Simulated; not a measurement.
# CH₂MgNSi (doublet): what the fields show

```yaml
atoms:
  - { symbol: C, position_ang: [-1.5740, -1.1646, -1.1401] }
  - { symbol: Mg, position_ang: [-0.7885, -3.0879, 0.1677] }
  - { symbol: N, position_ang: [-2.4932, -1.8822, -1.0219] }
  - { symbol: Si, position_ang: [0.2621, -0.7955, -0.7846] }
  - { symbol: H, position_ang: [0.8358, -0.5791, -2.1441] }
  - { symbol: H, position_ang: [0.2203, 0.5419, -0.1261] }
```

Geometry: B3LYP-D3(BJ)/6-311G**.

Level of theory: isolated molecule in a Gaussian basis; Kohn-Sham density functional theory, functional PBE0.

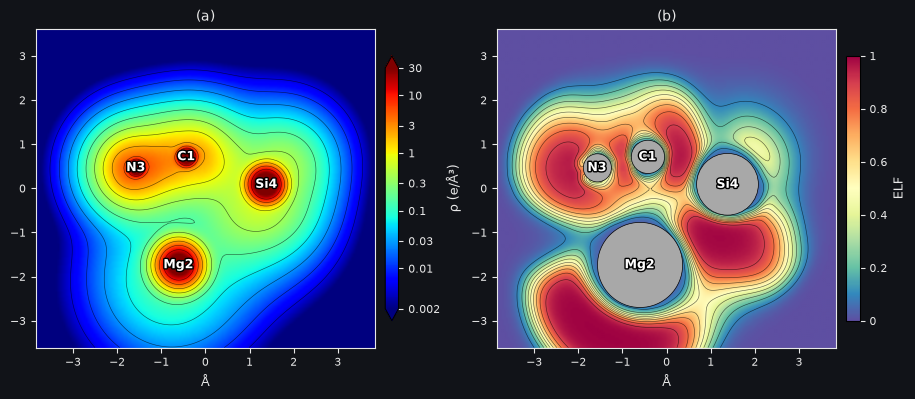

Figure 1. (a) total electron density; (b) electron localisation function on the plane of atoms C1, Si4 and Mg2. Grey discs cover the atomic cores in the ELF map.

Read the bonding off the picture.

Answer. The section cuts through C, Mg, N and Si sites. C–N (1.17 Å): ρ at the midpoint is about 3.6 e/Å³; the ELF peaks at about 0.90 between the atoms (a multiple bond). C–Si (1.91 Å): the density is about 0.79 e/Å³ at the midpoint; the ELF peaks at about 0.95 between the atoms, as expected for localised, covalent bonding. Mg–N (2.40 Å): the density is about 0.21 e/Å³ at the midpoint; the ELF peaks at about 0.75 in the valence shell of N, 0.7 Å from its nucleus, and is about 0.35 at the midpoint; a largely ionic contact. C–Mg (2.45 Å): ρ at the midpoint is about 0.21 e/Å³; the ELF peaks at about 0.60 in the valence shell of C, 0.7 Å from its nucleus, and is about 0.25 at the midpoint. Mg–Si (2.70 Å): ρ is about 0.27 e/Å³ halfway; the ELF peaks at about 0.90 in the valence shell of Si, 1.1 Å from its nucleus, and is about 0.85 at the midpoint.

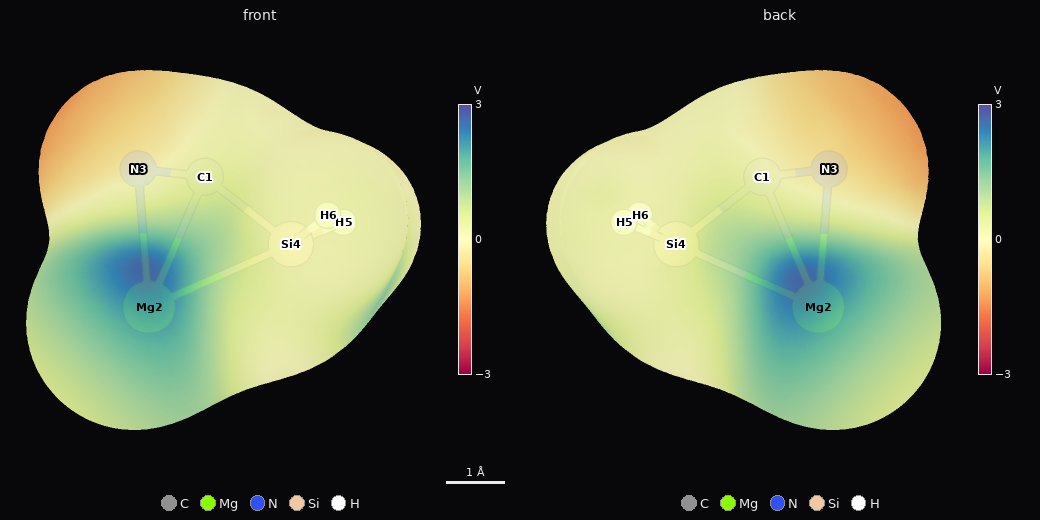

Figure 2. The molecular electrostatic potential painted on the density surface at 0.002 e/bohr³, seen from the front and from behind; the colour scale runs from red (negative) to blue (positive).

Which sites attract a positive test charge, and which a negative one?

Answer. A positive charge is drawn to the negative regions and a negative charge to the positive ones. The most negative region (about −1.3 V) lies over N3, the most positive (about +2.6 V) over Mg2. N3 is a likely acceptor of a hydrogen bond.

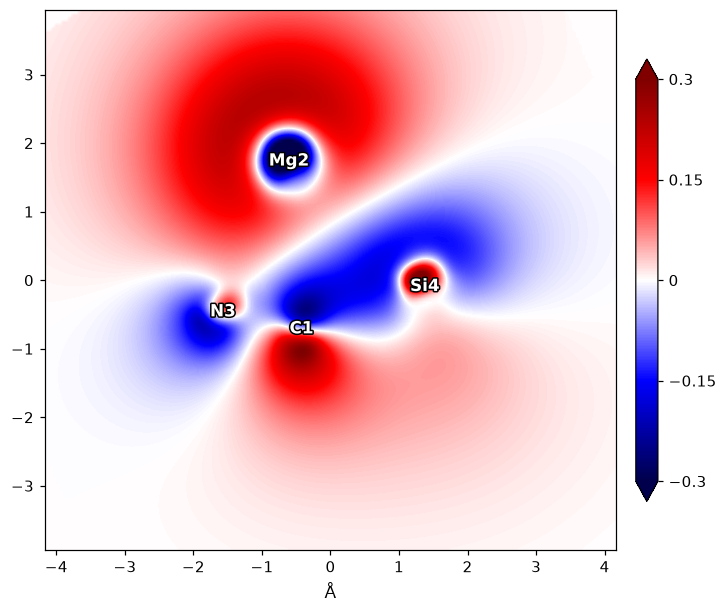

Figure 3. The LUMO (β) on the plane of atoms C1, N3 and Mg2 (values in Å⁻³ᐟ²; the overall sign is arbitrary).

What is the character of this orbital?

Answer. By Hirshfeld shares it lies mainly on Mg2 (about 75 %), Si4 (about 10 %) and C1 (about 10 %). Its energy is −2.66 eV.

Timing: the run behind this (6 atoms in its input) needed 6.9 s of wall time on 2 threads of Intel Xeon at 2.7 GHz. The command was `dft run input.yaml --threads 2 --pin off --max-ram 4350MiB --events-out events.jsonl --progress --plain --runs-dir runs`. The host was shared, so the time is rough. The program was a development build.
